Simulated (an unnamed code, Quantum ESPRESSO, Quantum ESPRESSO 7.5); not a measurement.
**Thickness dependence of 2H-MoSe2**

Aim: screening, gap and ionisation potential of 2H-MoSe2 against the number of layers.

Program: Quantum ESPRESSO 7.5. Level of theory: plane-wave DFT, PBEsol, GBRV ultrasoft pseudopotentials (geometry by the unnamed code with PAW datasets; geometry under PBE and PBE-D3(BJ)). Results are calculated unless marked as measured.

### Step 1. The structure

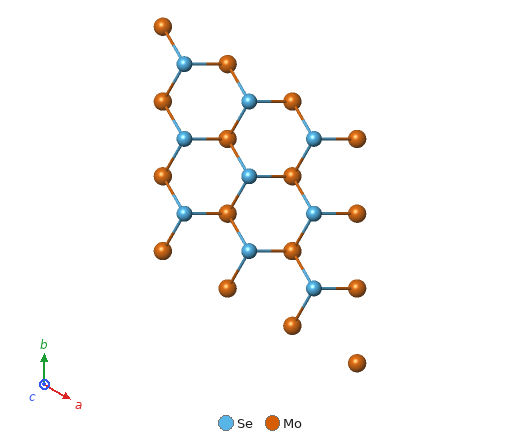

The starting structure, seen from above (selenium blue, molybdenum orange). 3×3×1 cells are drawn. Bonds to atoms that aren't drawn are left out. Some periodic images of atoms are drawn too.

The cell holds 3 atoms: 2 Se and 1 Mo. Cell: a = 3.320 Å, b = 3.320 Å, c = 20.531 Å, α = 90.0°, β = 90.0°, γ = 120.0°. It derives from MoSe2. Vacuum lies along c.

Structure file:

```cif
data_structure
_symmetry_space_group_name_H-M 'P 1'
_symmetry_Int_Tables_number 1
_cell_length_a 3.3200
_cell_length_b 3.3200
_cell_length_c 20.5311
_cell_angle_alpha 90.000
_cell_angle_beta 90.000
_cell_angle_gamma 120.000
_cell_volume 195.98
loop_
_atom_site_label
_atom_site_type_symbol
_atom_site_fract_x
_atom_site_fract_y
_atom_site_fract_z
_atom_site_occupancy
Se1 Se 0.33333 0.66667 0.41401 1
Mo2 Mo 0.00000 0.00000 0.50000 1
Se3 Se 0.33333 0.66667 0.58599 1
```

### Step 2. Relaxation with the unnamed code, 1 layer

A relaxation in the unnamed code fixes the structure of this slab for the runs on it.

Contents of input.yaml:

```yaml
crystal:
  lattice:
    - [3.32, 0.0, 0.0]
    - [-1.66, 2.8752043406, 0.0]
    - [0.0, 0.0, 20.5310636736]
  atoms:
    - { symbol: Se, position: [0.3333333333, 0.6666666667, 0.4140068014] }
    - { symbol: Mo, position: [0.0, 0.0, 0.5] }
    - { symbol: Se, position: [0.3333333333, 0.6666666667, 0.5859931986] }
kpoints:
  mp_grid: { grid: [12, 12, 1] }
hamiltonian:
  xc: pbe
scf:
  occupations: { method: fermi_dirac, width: 0.05 }
  convergence: { dr2_threshold: 1.0e-08 }
efield:
  axis: 3
  dipole_correction: true
  ramp_position: 0.97
  ramp_width: 0.04
relax:
  f_tol: 0.01
  cell: { fix: [c, alpha, beta] }
output:
  write_potential: true
  write_density: true
  volumetric_format: npy
```

The run is started by

```console
$ dft run input.yaml --threads 4 --pin off --max-ram 16384MiB --backend cpu --events-out ev --progress --plain --runs-dir out
```

Numbers of over 12 decimals in the logs are rounded to 6 here.

The log of the run:

```text
Warning: relax.cell: scf.convergence.dr2_threshold = 1e-8 eV is looser than the 3e-10 eV advised for a relaxation that steers and ends on the stress (1e-10 eV for each atom of the cell: 3). What an SCF threshold leaves in a stress goes as its square root, and in the free energy as the threshold itself, and one threshold admits the most on a small cell: [figures from the program's tests cut] Set scf.convergence.dr2_threshold to 3e-10 eV or tighter. The threshold is an SCF's pass mark: one that does not reach it within its budget of iterations ends unconverged, or closes short of it on a stop that the run arms, and scf.convergence.dr2_threshold's page says what that costs each kind of run
Engine: dft, aarch64-unknown-linux-gnu
Pseudopotentials: kind: paw
Pseudopotential: Se, paw, valence charge 16, recommended cutoff 420 eV (normal), Se.paw
Pseudopotential: Mo, paw, valence charge 14, recommended cutoff 420 eV (normal), Mo.paw
Functional definition: PBE
  parameter kappa = 0.804
  parameter beta = 0.066725
  exchange = pbe_x(kappa = kappa, mu = beta*pi^2/3)
  correlation = pbe_c(beta = beta)
Crystal: 3 atoms, lattice volume = 195.983 Å³
Basis set: ecut = 420 eV, 3897 PW (Γ), exchange–correlation on 48×48×288 points (8 copies of the dense FFT grid, shifted against one another)
Bands: 28, of which v1, the nominal top of the filled ones, is band 23 counted from 1 (22 counted from 0)
Symmetry: 6 space group operations
k-points: 19 of 144 (time reversal used)
Non-local potential: Se, projectors of the file, l = 0: 2, l = 1: 2, l = 2: 3, l = 3: 1
Non-local potential: Mo, projectors of the file, l = 0: 3, l = 1: 2, l = 2: 2, l = 3: 1
PAW form: soft (Blöchl's): semilocal exchange-correlation on the pseudo side does not see the compensation charge
PAW one-centre angular grid: Se, 590 points (default); XC on 64 Gauss nodes
PAW one-centre angular grid: Mo, 590 points (default); XC on 64 Gauss nodes
Initial density: superposition of atomic densities (neutral atoms: chi_scale 0, normalization atom), corrected by the library's trained network
Initial wavefunctions: pseudopotential atomic-orbital guess
Functional: x = pbe(κ = 0.804, μ = 0.219515), c = pbe(β = 0.066725)
SCF iter   1: F=—  HF=-15896.085316 eV  |F-HF|=—  |Δ(HF+E_count)|=         —  Δρ=3.28e-3  dr2=2.99e-2  ethr=1.77e-3  p=-0.000 e·Å  D=-2.88e-5 V/Å  ΔV_dip=0.00 eV  dr2_dipole=8.84e-8  V_vac-E_F(+/−)=4.43/4.43 eV  ⟨swp⟩=8.6  Hψ=2512  notcnv=0
efield: sawtooth ramp at fractional position 0.9700 (set: `efield.ramp_position`, or a place that a band, a saddle search or an elastic batch's reference lends), width 0.0400; the density the first Hamiltonian is built on has a dipole p = -0.000 e·Å; the dipole correction subtracts the counter field D = -2.88e-5 V/Å, which shifts the + side's vacuum level by +0.00 eV against the − side's; the planar-averaged density in the ramp window peaks in size at 2.1e-5 e/Å³
preconditioner: auto → none  [insulator: Δε(μ)=1.272 eV  Ē_g=7.961 eV  σ=0.050 eV  W_gap=1.00  n_scr=14 (ndim 8)  ℏωp=11.3 eV  f_vac=0.661  D(μ)=0.00/eV (n_scr^D=0)  ε∞_Penn≈3.0]
SCF iter   2: F=—  HF=-15896.119000 eV  |F-HF|=—  |Δ(HF+E_count)|=   3.37e-2  Δρ=6.46e-3  dr2=2.97e-1  ethr=6.51e-5  p=-0.000 e·Å  D=-2.31e-4 V/Å  ΔV_dip=0.00 eV  dr2_dipole=4.07e-6  V_vac-E_F(+/−)=4.84/4.83 eV  ⟨swp⟩=3.2  Hψ=1079  notcnv=0  defer=2
SCF iter   3: F=—  HF=-15896.088030 eV  |F-HF|=—  |Δ(HF+E_count)|=   3.10e-2  Δρ=1.36e-3  dr2=2.73e-3  ethr=6.51e-5  p=0.000 e·Å  D=1.06e-4 V/Å  ΔV_dip=-0.00 eV  dr2_dipole=1.60e-6  V_vac-E_F(+/−)=4.53/4.53 eV  ⟨swp⟩=2.6  Hψ=768  notcnv=0  defer=2
SCF iter   4: F=—  HF=-15896.089573 eV  |F-HF|=—  |Δ(HF+E_count)|=   1.54e-3  Δρ=2.77e-4  dr2=8.38e-4  ethr=5.94e-6  p=-0.002 e·Å  D=-1.48e-3 V/Å  ΔV_dip=0.03 eV  dr2_dipole=2.20e-4  V_vac-E_F(+/−)=4.56/4.53 eV  ⟨swp⟩=2.4  Hψ=775  notcnv=0  defer=2
SCF iter   5: F=—  HF=-15896.089845 eV  |F-HF|=—  |Δ(HF+E_count)|=   2.72e-4  Δρ=3.97e-4  dr2=3.54e-3  ethr=1.82e-6  p=0.004 e·Å  D=3.33e-3 V/Å  ΔV_dip=-0.07 eV  dr2_dipole=1.07e-3  V_vac-E_F(+/−)=4.52/4.59 eV  ⟨swp⟩=2.4  Hψ=710  notcnv=0  defer=2  recentre
SCF iter   6: F=—  HF=-15896.089517 eV  |F-HF|=—  |Δ(HF+E_count)|=   3.27e-4  Δρ=8.32e-5  dr2=1.08e-5  ethr=1.82e-6  p=-0.000 e·Å  D=-7.01e-5 V/Å  ΔV_dip=0.00 eV  dr2_dipole=6.88e-7  V_vac-E_F(+/−)=4.55/4.55 eV  ⟨swp⟩=2.0  Hψ=614  notcnv=0  defer=2
SCF iter   7: F=—  HF=-15896.089526 eV  |F-HF|=—  |Δ(HF+E_count)|=   8.56e-6  Δρ=2.08e-5  dr2=1.07e-6  ethr=2.35e-8  p=-0.000 e·Å  D=-9.31e-6 V/Å  ΔV_dip=0.00 eV  dr2_dipole=2.29e-8  V_vac-E_F(+/−)=4.56/4.56 eV  ⟨swp⟩=2.6  Hψ=791  notcnv=0  defer=2
SCF iter   8: F=—  HF=-15896.089509 eV  |F-HF|=—  |Δ(HF+E_count)|=   1.72e-5  Δρ=5.15e-6  dr2=4.22e-8  ethr=2.33e-9  p=-0.000 e·Å  D=-1.87e-5 V/Å  ΔV_dip=0.00 eV  dr2_dipole=1.25e-10  V_vac-E_F(+/−)=4.56/4.56 eV  ⟨swp⟩=2.0  Hψ=682  notcnv=0  defer=2
SCF iter   9: F=-15896.089509 eV  HF=-15896.089509 eV  |F-HF|=3.27e-8  |Δ(HF+E_count)|=   1.02e-7  Δρ=1.65e-6  dr2=4.73e-9  ethr=2.17e-11  p=-0.000 e·Å  D=-3.58e-6 V/Å  ΔV_dip=0.00 eV  dr2_dipole=8.71e-11  V_vac-E_F(+/−)=4.56/4.56 eV  ⟨swp⟩=9.8  Hψ=3403  notcnv=0
SCF 1 converged in 9 iterations: F = -15896.089509 eV  dr2 = 4.73e-9
  greatest PAW one-centre occupation: 1.000 electrons in one spin orbital (limit 2), on the Se atom at site 2 (counted from 0), in its partial waves of l = 2
relax step   1: F+E_penalty+E_count = -15896.08950868 eV  Δ(F+E_penalty+E_count) = +0.000e0 eV  max|allowed force component| = 1.357e0 eV/Å  Δτ_max = 0.0000 Å  P = -2.140 GPa  Ω = 195.983 Å³  fix = [c, alpha, beta]  reactions: c -3.918 GPa  (9 SCF iters, accepted)
Crystal: 3 atoms, lattice volume = 196.911 Å³
Initial density: handed on by an earlier stage of this run
Initial wavefunctions: those handed on with the density
iter 1 solved again at ethr=4.32e-4 eV; its pass at ethr=3.10e-3 eV (dr2=1.99e-1 eV) is discarded
SCF iter   1: F=—  HF=-15896.099430 eV  |F-HF|=—  |Δ(HF+E_count)|=         —  Δρ=8.36e-3  dr2=2.00e-1  ethr=4.32e-4  p=0.000 e·Å  D=2.64e-6 V/Å  ΔV_dip=-0.00 eV  dr2_dipole=6.71e-11  V_vac-E_F(+/−)=4.85/4.85 eV  ⟨swp⟩=1.7  Hψ=2815  notcnv=0
[...]
SCF iter   7: F=—  HF=-15896.224273 eV  |F-HF|=—  |Δ(HF+E_count)|=   3.17e-5  Δρ=4.86e-5  dr2=4.26e-5  ethr=5.67e-8  p=0.000 e·Å  D=4.01e-4 V/Å  ΔV_dip=-0.01 eV  dr2_dipole=1.22e-5  V_vac-E_F(+/−)=4.57/4.58 eV  ⟨swp⟩=2.8  Hψ=734  notcnv=0  defer=1
SCF iter   8: F=—  HF=-15896.224268 eV  |F-HF|=—  |Δ(HF+E_count)|=   4.93e-6  Δρ=1.14e-5  dr2=1.41e-6  ethr=5.67e-8  p=0.000 e·Å  D=7.77e-5 V/Å  ΔV_dip=-0.00 eV  dr2_dipole=3.96e-7  V_vac-E_F(+/−)=4.57/4.57 eV  ⟨swp⟩=2.0  Hψ=585  notcnv=0  defer=1
SCF iter   9: F=—  HF=-15896.224252 eV  |F-HF|=—  |Δ(HF+E_count)|=   1.66e-5  Δρ=2.35e-6  dr2=2.15e-8  ethr=3.06e-9  p=0.000 e·Å  D=1.45e-5 V/Å  ΔV_dip=-0.00 eV  dr2_dipole=5.40e-9  V_vac-E_F(+/−)=4.57/4.57 eV  ⟨swp⟩=2.0  Hψ=611  notcnv=0  defer=1
SCF iter  10: F=-15896.224252 eV  HF=-15896.224252 eV  |F-HF|=1.04e-10  |Δ(HF+E_count)|=   3.56e-9  Δρ=4.21e-7  dr2=3.06e-10  ethr=2.17e-11  p=0.000 e·Å  D=5.12e-6 V/Å  ΔV_dip=-0.00 eV  dr2_dipole=6.93e-12  V_vac-E_F(+/−)=4.57/4.57 eV  ⟨swp⟩=9.8  Hψ=3386  notcnv=0
SCF 3 converged in 10 iterations: F = -15896.224252 eV  dr2 = 3.06e-10
relax step   3: F+E_penalty+E_count = -15896.22425162 eV  Δ(F+E_penalty+E_count) = -1.347e-1 eV  max|allowed force component| = 1.963e-1 eV/Å  Δτ_max = 0.0845 Å  P = -0.315 GPa  Ω = 196.081 Å³  energy of the carried Pulay correction = -3.829e-6 eV  fix = [c, alpha, beta]  reactions: c -0.540 GPa  (10 SCF iters, accepted)
[...]
relax step   4: F+E_penalty+E_count = -15896.22667060 eV  Δ(F+E_penalty+E_count) = -2.419e-3 eV  max|allowed force component| = 2.883e-2 eV/Å  Δτ_max = 0.0138 Å  P = +0.049 GPa  Ω = 195.925 Å³  energy of the carried Pulay correction = +2.264e-6 eV  fix = [c, alpha, beta]  reactions: c +0.078 GPa  (8 SCF iters, accepted)
[...]
relax step   5: F+E_penalty+E_count = -15896.22672148 eV  Δ(F+E_penalty+E_count) = -5.087e-5 eV  max|allowed force component| = 5.028e-4 eV/Å  Δτ_max = 0.0017 Å  P = -0.001 GPa  Ω = 195.970 Å³  energy of the carried Pulay correction = +4.879e-7 eV  fix = [c, alpha, beta]  reactions: c -0.002 GPa  (7 SCF iters, accepted)
Initial wavefunctions: pseudopotential atomic-orbital guess (no wavefunctions were taken with the density)
iter 1 solved again at ethr=1.35e-7 eV; its pass at ethr=3.10e-3 eV (dr2=6.20e-5 eV) is discarded
SCF iter   1: F=—  HF=-15896.226732 eV  |F-HF|=—  |Δ(HF+E_count)|=         —  Δρ=1.10e-6  dr2=3.08e-9  ethr=1.35e-7  p=0.000 e·Å  D=4.47e-6 V/Å  ΔV_dip=-0.00 eV  dr2_dipole=2.87e-10  V_vac-E_F(+/−)=4.60/4.60 eV  ⟨swp⟩=4.5  Hψ=4254  notcnv=0
efield: sawtooth ramp at fractional position 0.9700 (set: `efield.ramp_position`, or a place that a band, a saddle search or an elastic batch's reference lends), width 0.0400; the density the first Hamiltonian is built on has a dipole p = 0.000 e·Å; the dipole correction subtracts the counter field D = 4.47e-6 V/Å, which shifts the + side's vacuum level by -0.00 eV against the − side's; the planar-averaged density in the ramp window peaks in size at 1.7e-5 e/Å³
eigensolver tolerance schedule: the retry pair's looser diagonalisation over-reported the residual by 20155.20 of it (diagonalisation noise at 7.11 of the residual, at the tolerance the schedule requests for it); recorded, not acted on — ethr = c·dr2/N_el stays at c = 1.0e-1
preconditioner: auto → none  [insulator: Δε(μ)=1.449 eV  Ē_g=8.280 eV  σ=0.050 eV  W_gap=1.00  n_scr=14 (ndim 8)  ℏωp=11.3 eV  f_vac=0.671  D(μ)=0.00/eV (n_scr^D=0)  ε∞_Penn≈2.8]
SCF iter   2: F=—  HF=-15896.226721 eV  |F-HF|=—  |Δ(HF+E_count)|=   1.14e-5  Δρ=1.22e-6  dr2=2.93e-8  ethr=6.69e-12  p=0.000 e·Å  D=1.60e-5 V/Å  ΔV_dip=-0.00 eV  dr2_dipole=7.09e-9  V_vac-E_F(+/−)=4.60/4.60 eV  ⟨swp⟩=15.3  Hψ=4345  notcnv=0
SCF iter   3: F=-15896.226721 eV  HF=-15896.226721 eV  |F-HF|=7.77e-9  |Δ(HF+E_count)|=   2.71e-9  Δρ=7.23e-7  dr2=6.48e-9  ethr=6.69e-12  p=0.000 e·Å  D=1.70e-6 V/Å  ΔV_dip=-0.00 eV  dr2_dipole=1.62e-9  V_vac-E_F(+/−)=4.60/4.60 eV  ⟨swp⟩=7.0  Hψ=3163  notcnv=0
SCF 6 converged in 3 iterations: F = -15896.226721 eV  dr2 = 6.48e-9
relax step   6: F+E_penalty+E_count = -15896.22672106 eV  Δ(F+E_penalty+E_count) = +4.207e-7 eV  max|allowed force component| = 5.009e-4 eV/Å  Δτ_max = 0.0000 Å  P = -0.001 GPa  Ω = 195.970 Å³  fix = [c, alpha, beta]  reactions: c -0.001 GPa  stress off target by 6.32e-4 GPa on what of the cell is left free  SCF on the basis re-selected at this cell (its energy is not comparable with the rows above)  (3 SCF iters)
basis re-selected at this cell: Δ(F+E_penalty+E_count) = +4.207e-7 eV, ΔP = +0.000 GPa vs the last step (what re-selecting the basis moved, of the pressure what is left beyond the Pulay correction that the steps carried, after the strain that the cell walked since its last selection, with what the two solves' SCF thresholds leave and, on support functions, any second-order correction that the steps lacked; it is no m [...]
SCF converged after 3 iterations
Free energy (F): -15896.226721 eV
Harris-Foulkes:  -15896.226721 eV  (|F-HF|=7.77e-9)
Internal energy: -15896.226721 eV  (E = F + TS)
E sigma→0 (E₀):  -15896.226721 eV
Entropy (-TS):   -0.000000 eV (-0.000 meV/atom)
Fermi energy:    0.772180 eV
Dipole field:    D = 0.000056 V/Å  (p = 0.000061 e·Å, saw-weighted, corrected)
Work function:   Φ+ = 4.5947 eV   Φ− = 4.5958 eV
Levels:          The Fermi level and band energies are counted from a zero that moves with the ramp; work functions are not
--- Per-component energies (eV) ---
  E_band       = -1364.431980
  E_kinetic    = 678.045662
  E_local      = -44188.859756  (includes V_loc(G=0)·N_el)
  E_nonlocal   = -1047.948549
  E_hartree    = 21663.319992
  E_xc         = -392.171432
  E_vxc        = -425.728746  (∫ρ·V_xc dr)
  E_paw        = -7024.175825  (= ΣΔE_a)
  E_vpaw       = 293.424761  (= ΣTr[D̂ρ^β])
  E_aug_tail   = -0.001129  (compensation charges beyond the density's cutoff)
  E_efield     = 0.000000  (sawtooth field / dipole correction)
  E_vefield    = -0.000532  (∫n·V_field dr)
  E_ewald      = 14415.564315
  E_smearing   = -0.000000  (= −TS)
  E_closure    = 0.000000  (closes the sum)
  Σ components = -15896.226721   (vs F -15896.226721, Δ=0.00e0)
--- Forces (eV/Å), atoms counted from 1 ---
  atom   1  Se     0.00000000     0.00000000     0.00049568
  atom   2  Mo    -0.00000000    -0.00000000    -0.00002823
  atom   3  Se     0.00000000     0.00000000    -0.00048321
  max |Σ_I F_I| component: 1.58e-5 eV/Å
--- Stress (GPa, compression-positive) ---
       -0.000632       0.000000       0.000000
        0.000000      -0.000632      -0.000000
        0.000000      -0.000000      -0.001381
  P = ⅓ Tr σ = -0.0009 GPa (-0.009 kbar)
--- Band table (eV; the first three rows and the last of 19) ---
  k-point 0: bands = [... 19 lower, -1.7709, -1.1055, -1.1055, -0.2042, 2.8740, 2.8740, 3.1081, 3.1081, ... 1 higher]
  k-point 1: bands = [... 19 lower, -1.9864, -1.2586, -0.9528, -0.2353, 2.6068, 2.6979, 2.9668, 3.0164, ... 1 higher]
  k-point 2: bands = [... 19 lower, -1.7261, -1.6230, -0.9681, -0.3976, 2.1048, 2.3467, 2.6322, 3.3369, ... 1 higher]
  k-point 18: bands = [... 19 lower, -3.3359, -2.8624, -2.0578, 0.0478, 1.4963, 2.6323, 3.0893, 4.3727, ... 1 higher]
--- Relaxed structure (5 steps of the walk, 4 accepted, 1 SCFs on fresh bases) ---
  F+E_penalty+E_count = -15896.22672106 eV   max|allowed force component| = 5.009e-4 eV/Å   (the final SCF, on the basis selected at the relaxed cell)
  cell:  # Å, volume = 195.9704 Å³
    - [3.319894, 0.0, 0]
    - [-1.659947, 2.875112, 0]
    - [0, 0, 20.5310636736]
  atoms:
    - { symbol: Se, position: [0.333333, 0.666667, 0.418712] }
    - { symbol: Mo, position: [0, -2.8783559898885975e-17, 0.500000] }
    - { symbol: Se, position: [0.333333, 0.666667, 0.581288] }
```

Elapsed: 14 s, on 4 threads of Arm Neoverse V1, shared host; peak memory 0.52 GiB.

Step by step:

```
step  energy less that of the first step (eV)  largest force component (eV/Å)  pressure (GPa)  volume (Å³)
   1                                   0.0000                          1.3571           -2.14       195.98
   2                                   0.0225                          1.7399            2.48       196.91
   3                                  -0.1347                          0.1963           -0.32       196.08
   4                                  -0.1372                          0.0288            0.05       195.92
   5                                  -0.1372                          0.0005            0.00       195.97
  6*                                  -0.1372                          0.0005            0.00       195.97
```

Relaxation steps marked * repeat the geometry before them on a plane-wave basis chosen anew for their cell, so energy and pressure can jump there. Relaxation step 2 was tried and not accepted.

Forces are held to the 6 operations that the run works with; a distortion that breaks them can't arise in this run.

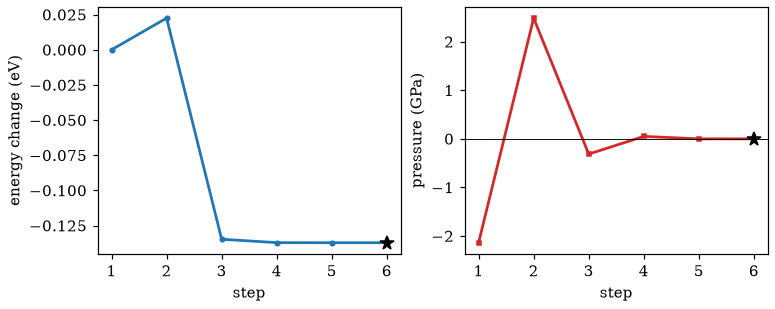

Energy and pressure along the relaxation. Stars mark steps on a basis chosen anew.

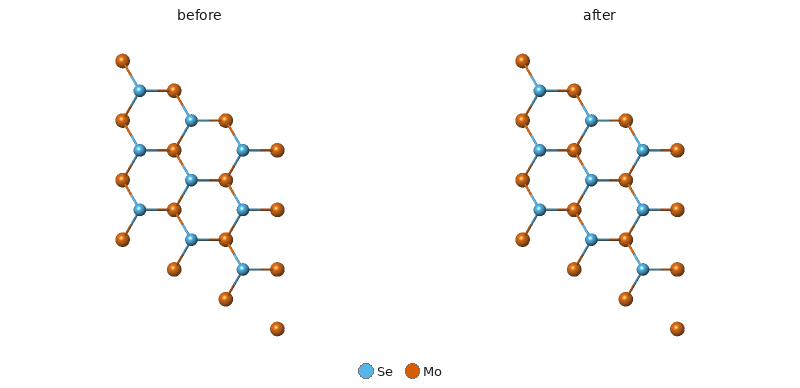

Before and after, at one scale. Bonds to atoms that aren't drawn are left out.

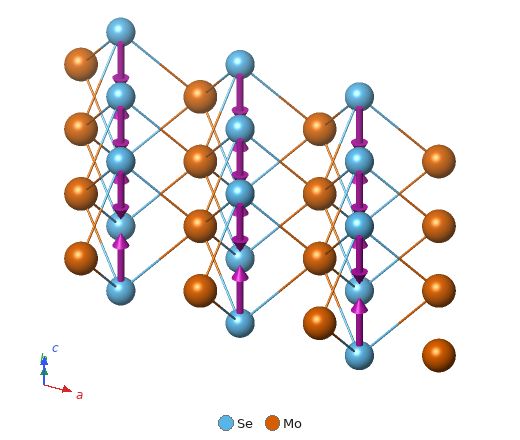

Displacements in the relaxation, exaggerated, measured against the changing cell; the longest in the cell stands for 0.10 Å. Bonds to atoms that aren't drawn are left out. 3×3×1 cells are drawn. Some periodic images of atoms are drawn too.

```
cell as run  before  after  change
      a (Å)   3.320  3.320  -0.0 %
      b (Å)   3.320  3.320  -0.0 %
```

The atoms that moved most (Å, along periodic axes as changes of fractional coordinates times the final cell, across vacuum about the mean position):

```
atom     dx     dy      dz  length
 Se3  0.000  0.000  -0.097   0.097
 Se1  0.000  0.000   0.097   0.097
```

The relaxed structure:

```xyz
3
Lattice="3.3199 0.0000 0.0000 -1.6599 2.8751 0.0000 0.0000 0.0000 20.5311" Properties=species:S:1:pos:R:3
Se    0.0000    1.9167    8.5966
Mo    0.0000    0.0000   10.2655
Se    0.0000    1.9167   11.9345
```

Read from the output:

```
free energy                                                      : -15896.2267 eV
Fermi energy                                                     : 0.7722 eV
gap by band count                                                : 1.449 eV
symmetry operations                                              : 6
dipole along the normal                                          : 6.10e-5 e·Å
vacuum level at the upper face over a Fermi level inside the gap : 4.595 eV
vacuum level at the lower face over a Fermi level inside the gap : 4.596 eV
```

(Part 1 of 8 ends here.)

[Logs are printed without paths, hosts, clocks, repeated set-up lines and the standing remarks that a program may print on its own settings, such as how far it seeks lower states.]

[Hosts, paths, dates, database ids (printed as entryN), source tags and the programs' standing remarks are cut or masked in the printed files.]

[Maps of the electrostatic potential energy from the unnamed code leave out the sawtooth potential of an applied field or a dipole correction, so their vacuum need not be flat; planar profiles and work functions include it.]
